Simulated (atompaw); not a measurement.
**Pseudopotential generation for B**

System: boron (B, Z = 5), core [He], reference valence 2s2 2p1, valence charge 3.
Method: PAW (atompaw) potential, LDA (PW92), non-relativistic, made with atompaw 4.2.0.5.

The input:
```
B 5
LDA-PW loggrid 1500 logderivrange -3 5 201
2 2 0 0 0 0
2 1 1
0 0 0
c
v
v
2
3.00 2.95 2.05 1.60
y
2.4
n
y
0.25
n
y
0.25
n
custom polynom2 7 10 vanderbiltortho besselshape
bessel
3.00
3.00
3.00
3.00
1.82
```

The lines that ask for output files, and the closing END, are left off the end of the input.

Hardware: 1 CPU thread, shared host.

Command:
```bash
atompaw < B.input > B.log
```

Output:
```
 Completed calculations for B (AE)

 Exchange-correlation type: LDA, Perdew-Wang correlation

 Radial integration grid is logarithmic
 r0 =   1.4561695E-03 h =   7.2808477E-03   n =      1500 rmax =   8.0000000E+01

 Non-relativistic calculation

 AEatom converged in  24 iterations
   nz     =   5.00
   delta  =       2.375182157821E-17

 All Electron Orbital energies:
  n  l      occupancy      energy
  1  0      2.0000000E+00 -1.3128214E+01
  2  0      2.0000000E+00 -6.8936690E-01
  2  1      1.0000000E+00 -2.7320388E-01

 Total energy
   Total                    :      -48.68640436885075

 ---
 Completed calculations for B (SC)

 Exchange-correlation type: LDA, Perdew-Wang correlation

 Radial integration grid is logarithmic
 r0 =   1.4561695E-03 h =   7.2808477E-03   n =      1500 rmax =   8.0000000E+01

 Non-relativistic calculation

 SCatom converged in   1 iterations
   nz     =   5.00
   delta  =       9.487377446761E-20

 Valence Electron Orbital energies:
  n  l      occupancy      energy
   2  0      2.0000000E+00 -6.8936690E-01
   2  1      1.0000000E+00 -2.7320388E-01

 Total energy
   Total                    :      -48.68640436892392
   Valence                  :      -10.41845880411339

 PAW parameters:
       lmax =            2
         rc =    3.0197718083114879
        irc =         1050
   rc_shape =    2.9544959959283794
    rc_vloc =    2.0525219008609361
    rc_core =    1.6021093706652012
   Vloc: truncated form - Vps(r)=A.sin(qr)/r for r<rc
   Projector type: improved polynomial pseudization + Vanderbilt ortho.
   Bessel compensation charge shape zeroed at   2.9545E+00

 Number of basis functions     5
 No.   n  nodes  l      Energy         Cp coeff         Occ
  1    2    1    0   -0.6893669E+00  0.3554483E+02  0.2000000E+01
  2  999    2    0    0.2400000E+01 -0.5459146E+00  0.0000000E+00
  3    2    0    1   -0.2732039E+00 -0.1494971E+02  0.1000000E+01
  4  999    1    1    0.2500000E+00 -0.1606328E+01  0.0000000E+00
  5  999    0    2    0.2500000E+00 -0.3828703E+02  0.0000000E+00

 Eigenvalues of overlap operator (in the basis of projectors):
    1        2.11600077E-01
    2        1.17914948E+00
    3        2.78383430E+01
    4        5.70694961E+02
    5        1.74281575E+05

 Orbital leakage outside PAW augmentation regions
   orb  is_core?  %out_of_sphere
   1 0    T           0.00
   2 0    F          11.88
   2 1    F          23.10

 Summary of PAW energies
   Total valence energy     :    -10.41845877666184
   Smooth energy            :      0.48221692211741
   One center               :    -10.90067569877925
   Smooth kinetic           :      0.78983340215692
   Vloc energy              :     -0.13131939126657
   Smooth exch-corr         :     -0.59883790151801
   One-center xc            :     -6.44618323887820
```

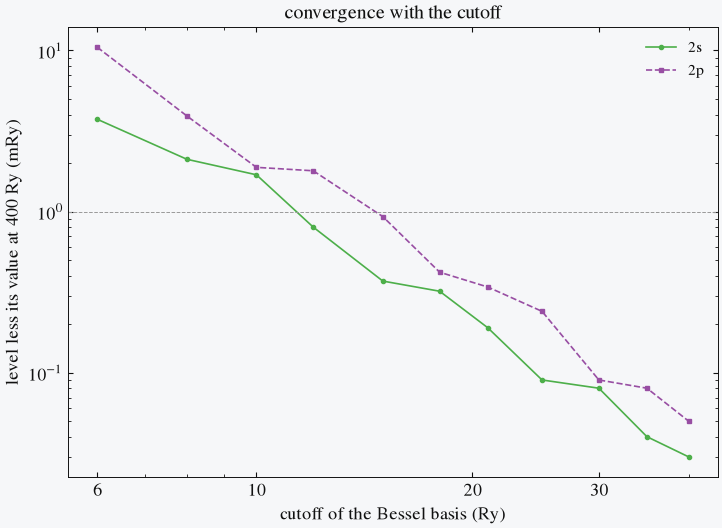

**Figure 1.** The pseudo-atom Hamiltonian at the reference potential is diagonalised in spherical Bessel functions (20 bohr box) up to the cutoff. Curves: distance of each valence level from its value at 400 Ry.

- Cutoffs from which each level stays within 1 mRy: 2s: 12 Ry; 2p: 15 Ry.
- Cutoffs for 10 and 1 mRy in the occupation-weighted sum of levels: 8 Ry and 21 Ry, on the ladder of cutoffs that was run.
- Hardest occupied shell: 2p: its level needs 15 Ry to come within 1 mRy, against 12 Ry for 2s.

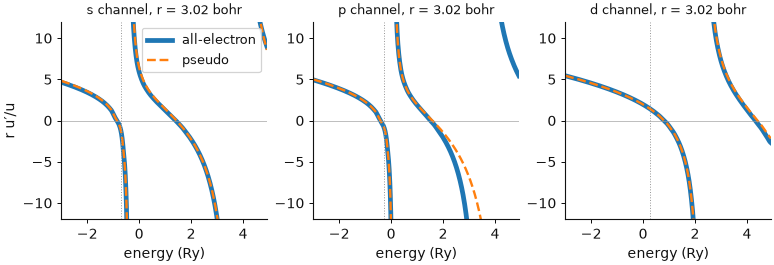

**Figure 2.** Logarithmic derivatives r u′/u at the test radius against energy, all-electron atom (solid) and pseudo-atom (dashed). Here u = r R(r). The dotted line marks the reference energy of the channel.

- Ghost states: the plot shows none: pseudo and all-electron curves have the same branches in all channels drawn. The separate test gives: no ghost state below the valence levels in the s, p, d, f channels.
- Zeros of the logarithmic derivative: s: all-electron -0.9 and 1.4 Ry, pseudo -0.9 and 1.4 Ry; p: all-electron -0.4 and 1.5 Ry, pseudo -0.4 and 1.6 Ry; d: all-electron 0.8 and 4.3 Ry, pseudo 0.8 and 4.4 Ry.

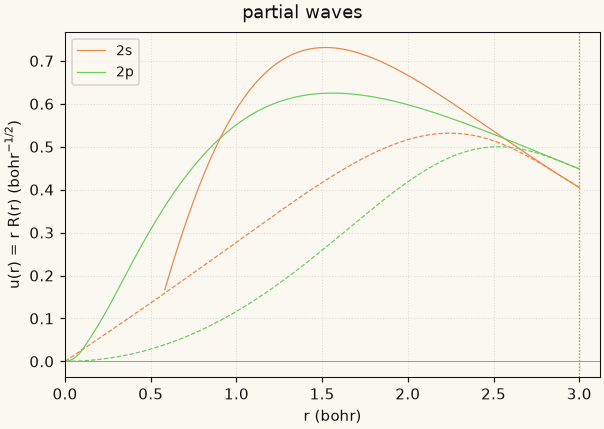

**Figure 3.** All-electron valence functions (solid) with their pseudo partners (dashed). Dotted lines mark the matching radii. The innermost oscillations of some all-electron curves aren't drawn. Pseudo-waves: 2s has no node; 2p has no node.

Results in brief:

- outcome: generated
- cutoffs needed: 8 Ry and 21 Ry (the cutoffs, on a coarse ladder, from which the occupation-weighted sum of valence levels, in a spherical-Bessel basis at the reference potential, stays within 10 and 1 mRy of its value at 400 Ry); ghost states and empty shells don't enter this sum
- ghost test: no ghost state below the valence levels in the s, p, d, f channels (spherical-Bessel basis up to 400 Ry, 20 bohr box)
- lowest eigenvalue of the overlap operator S in a Bessel basis (separate test): 0.6 (s channel)
- overlap eigenvalues printed by atompaw (projector basis): 0.212, 1.18, 27.8, 571, 1.74e+05
- share of each valence orbital outside the PAW sphere: 2s 12 %, 2p 23 %
- range over which the phases arctan(r u′/u) at the test radius agree within 0.05 rad (a looser test near the poles than one of phase shifts): s: up to about 0.9 Ry; p: up to about 1.2 Ry; d: up to about 3.8 Ry
- valence energy, all-electron and PAW: −10.4185 and −10.4185 Ry

Remarks:

The largest overlap eigenvalue is huge, which shows projectors of very large norm; these can arise where the partial waves of a channel are much alike inside the sphere.

The atompaw run behind this took 0.39 s (wall time) on one thread (processor not recorded).
